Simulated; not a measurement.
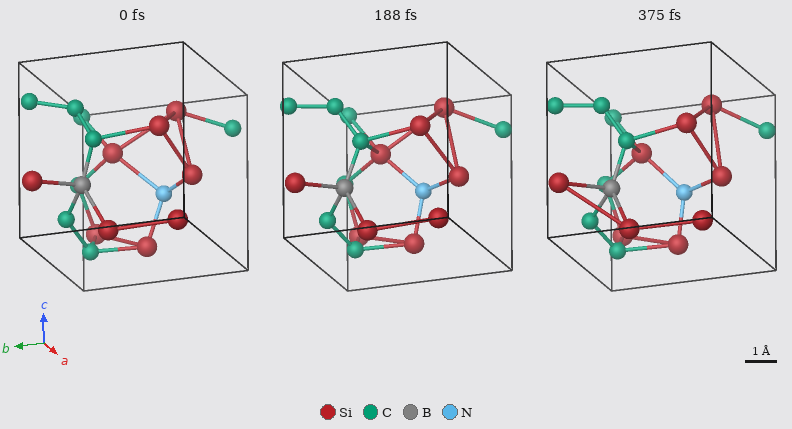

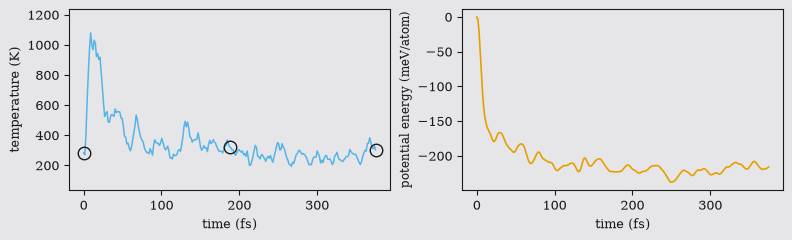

First-principles dynamics of an amorphous cell of composition Si8BC8N (18 atoms in the cell), 375 fs long. It starts from the last geometry of an earlier run, with fresh velocities. Frames and the history of the run. Style: ball-and-stick. Shown: the simulation cell, from a free direction. Bonds to atoms that aren't drawn are left out.

Method: DFT PBE, scalar-relativistic, plane waves, PAW. Run with plane-wave cutoff 420 eV; k-point mesh 1 × 1 × 1; Fermi-Dirac smearing 0.05 eV; volume 0.96 times that of the reference cell; set temperature 300 K; time step 1.5 fs.

Describe the run.

The mean temperature in the second half is 267 K (standard deviation 39 K). The potential energy in the second half lies on average 220 meV per atom below the first frame. The first frame is far from relaxed (forces up to 5.5 eV/Å), so much of the motion is the structure settling. The mean pressure there is 7.6 GPa. Root-mean-square distances from the starting positions over the second half, with the common drift of all atoms taken out: N 0.27 Å, C 0.27 Å, Si 0.23 Å, B 0.15 Å. Against the typical shortest distance between atoms in the first frame, about 1.6 Å these are wide excursions, but the first-neighbour bonds of the start all hold: the network flexes, or its layers or units shift against each other, without breaking.

Limits of the set-up: the periodic images lie only 5.6 Å apart, so the values are limited by the cell's size.

Cost: 2.6 min on 2 threads of Arm Neoverse V1 (shared host), peak memory 0.38 GiB.
